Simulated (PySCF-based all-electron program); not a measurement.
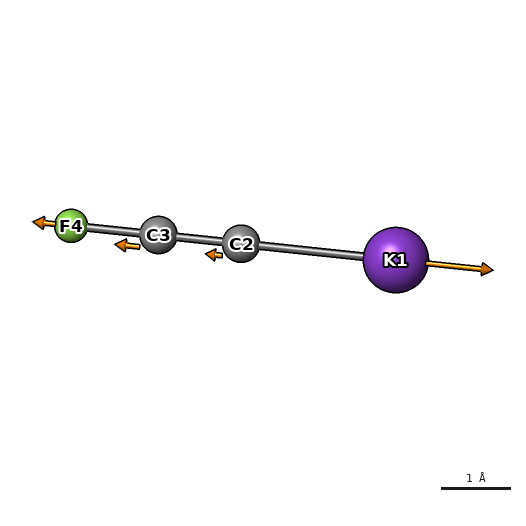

Arrows show the forces on the atoms, 0.6 Å of arrow for 1 eV/Å; forces under a tenth of the largest aren't drawn. Level of theory: PBE, all-electron, scalar-relativistic (Koelling-Harmon), large uncontracted Gaussian sets (PySCF-based all-electron program).

On which atom is the force largest, and how large is it?

On K1: 1.71 eV/Å.

Along which bond is the force strongest?

K1–C2, now 2.295 Å: the forces push its atoms apart, so a first step downhill lengthens it.

List the force components in the frame of the picture (x right, y up, z towards the viewer), in eV/Å.

| atom | Fx | Fy | Fz |
| --- | --- | --- | --- |
| K1 | 1.67 | −0.18 | 0.30 |
| C2 | −0.44 | 0.05 | −0.08 |
| C3 | −0.64 | 0.07 | −0.11 |
| F4 | −0.59 | 0.06 | −0.11 |
